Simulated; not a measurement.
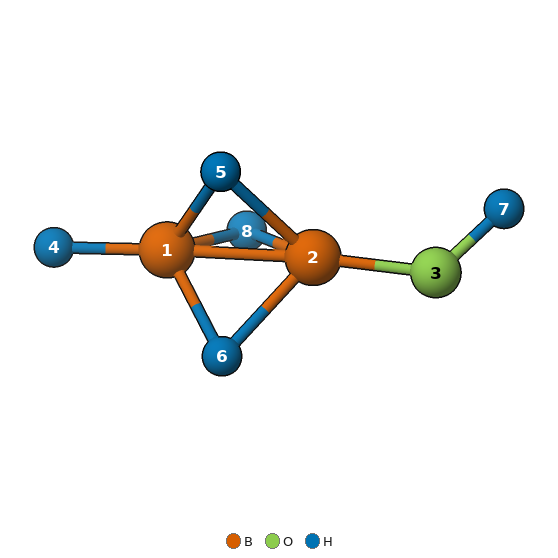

Atoms carry their numbers in the input. Charge +1, singlet. The computed structure is the end point of a PBE0-D4/def2-TZVP optimisation. No frequency run is at hand to confirm it as a minimum.

Which atoms are bonded, and how long are the bonds?

```tsv
bond	length (Å)
B1–B2	1.517
B1–H4	1.173
B1–H5	1.287
B1–H6	1.303
B1–H8	1.288
B2–O3	1.289
B2–H5	1.426
B2–H6	1.391
B2–H8	1.423
O3–H7	0.965
```

Time and hardware: the PBE0-D4/def2-TZVP run behind this (8 atoms in its input) took 22 s on 2 threads of Arm Neoverse V2. The host was shared with other jobs. The program was a development build.
